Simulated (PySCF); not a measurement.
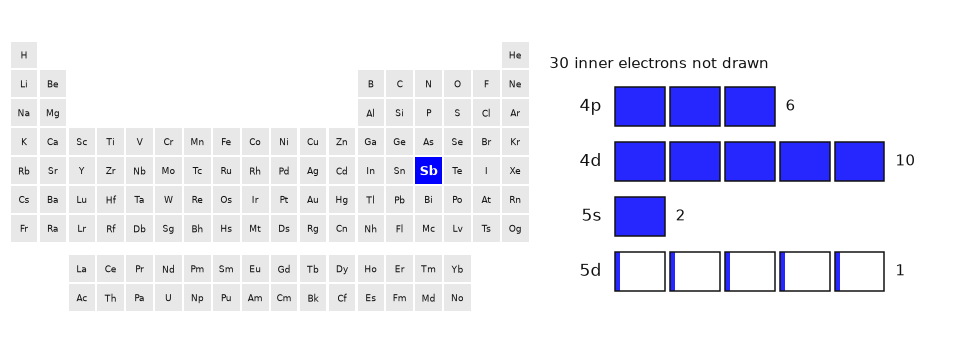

**Figure 1.** Left, the place of antimony in the periodic table; right, the outer shells of the nominal configuration: a box for each of the 2l + 1 orbitals, shaded by the share of the shell that is filled, with the electron count at the right.

## Atomic calculation for Sb²⁺

- system: Sb²⁺, configuration 1s2 2s2 2p6 3s2 3p6 3d10 4s2 4p6 4d10 5s2 5d1, multiplicity 2.
- method: unrestricted CCSD(T), aug-cc-pVTZ-PP with ECP28, scalar-relativistic core potential (PySCF)

**Results in brief**

| quantity | value |
| --- | --- |
| outcome | converged |
| total energy (valence electrons, under a core potential) | −237.984255 hartree |
| CCSD correlation | −0.017916 hartree |
| (T) correction | −0.006639 hartree |
| CCSD energy | −237.977616 hartree |
| T1 diagnostic | 0.036 |
| hardware | 1 CPU thread, shared host |
| CPU time | 2.4 s (integrals apart) |

**Remarks**

This is not the ground configuration of the species. Caveats: T1 above 0.03; largest double amplitude above 0.15.

**Input**
```python
from pyscf import gto, scf, dft, mp, cc
mol = gto.M(atom="Sb 0 0 0", charge=2, spin=1, symmetry="D2h",
            basis="aug-cc-pVTZ-PP",
            ecp="aug-cc-pVTZ-PP")
mf = scf.UHF(mol)
mf.irrep_nelec = {'Ag': (4, 4), 'B1g': (2, 1), 'B2g': (1, 1), 'B3g': (1, 1), 'B1u': (1, 1), 'B2u': (1, 1), 'B3u': (1, 1)}
mf.kernel()
mycc = cc.CCSD(mf, frozen=9).run()
mycc.ccsd_t()
```

The script is an equivalent of what the driver set up; the driver started from orbitals of its own, so the log can be shorter than this script's would be, and it computed the properties (radii, ⟨L²⟩, response) afterwards. It held the occupations shell by shell, which the script's counts by irreducible representation don't always enforce.

**Output (extracts)**
```
CC2 = 0
CCSD nocc = (np.int64(2), np.int64(1)), nmo = (46, 46)
frozen orbitals [[0, 1, 2, 3, 4, 5, 6, 7, 8], [0, 1, 2, 3, 4, 5, 6, 7, 8]]
max_cycle = 100
direct = 0
conv_tol = 1e-08
conv_tol_normt = 1e-06
diis_space = 8
diis_start_cycle = 0
Init t2, MP2 energy = -0.0462486287194484
Init E_corr(UCCSD) = -0.0462486287364631
cycle = 1  E_corr(UCCSD) = -0.0602742850203635  dE = -0.0140256563  norm(t1,t2) = 0.125399
cycle = 2  E_corr(UCCSD) = -0.0683916004626126  dE = -0.00811731544  norm(t1,t2) = 0.119908
cycle = 3  E_corr(UCCSD) = -0.0649137396167753  dE = 0.00347786085  norm(t1,t2) = 0.120824
cycle = 4  E_corr(UCCSD) = 0.126172244866805  dE = 0.191085984  norm(t1,t2) = 0.119719
cycle = 5  E_corr(UCCSD) = -0.0682725256925581  dE = -0.194444771  norm(t1,t2) = 1.51542
cycle = 6  E_corr(UCCSD) = -0.0544537156558928  dE = 0.01381881  norm(t1,t2) = 0.123506
cycle = 7  E_corr(UCCSD) = -0.0415090091539616  dE = 0.0129447065  norm(t1,t2) = 0.110809
cycle = 8  E_corr(UCCSD) = -0.0234235333891345  dE = 0.0180854758  norm(t1,t2) = 0.0842066
cycle = 9  E_corr(UCCSD) = -0.0132106059050496  dE = 0.0102129275  norm(t1,t2) = 0.0237505
cycle = 10  E_corr(UCCSD) = -0.0185979693188979  dE = -0.00538736341  norm(t1,t2) = 0.0222686
cycle = 11  E_corr(UCCSD) = -0.0176719645389451  dE = 0.00092600478  norm(t1,t2) = 0.00307921
cycle = 12  E_corr(UCCSD) = -0.0178132894617954  dE = -0.000141324923  norm(t1,t2) = 0.00111387
cycle = 13  E_corr(UCCSD) = -0.0179023089392972  dE = -8.90194775e-05  norm(t1,t2) = 0.000466797
cycle = 14  E_corr(UCCSD) = -0.0179145019422085  dE = -1.21930029e-05  norm(t1,t2) = 6.14801e-05
cycle = 15  E_corr(UCCSD) = -0.0179158043018747  dE = -1.30235967e-06  norm(t1,t2) = 6.08658e-06
cycle = 16  E_corr(UCCSD) = -0.0179159412226773  dE = -1.36920803e-07  norm(t1,t2) = 1.75209e-07
cycle = 17  E_corr(UCCSD) = -0.0179158436461817  dE = 9.75764956e-08  norm(t1,t2) = 4.4836e-07
cycle = 18  E_corr(UCCSD) = -0.0179158429097852  dE = 7.36396503e-10  norm(t1,t2) = 1.66172e-08
UCCSD converged
E(UCCSD) = -237.9776157480275  E_corr = -0.01791584290978518
UCCSD(T) correction = -0.00663913725488524
```

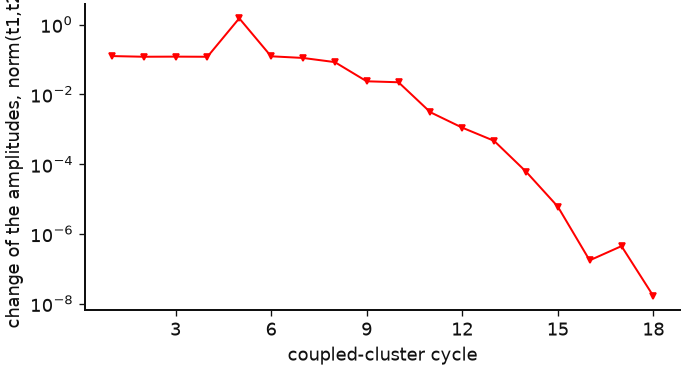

**Figure 2.** Convergence: change of the amplitudes, norm(t1,t2) against the coupled-cluster cycle. The residual falls unevenly and jumps up by a factor of two or more twice on the way down. It goes from 0.13 to 1.7×10⁻⁸ in 18 steps.
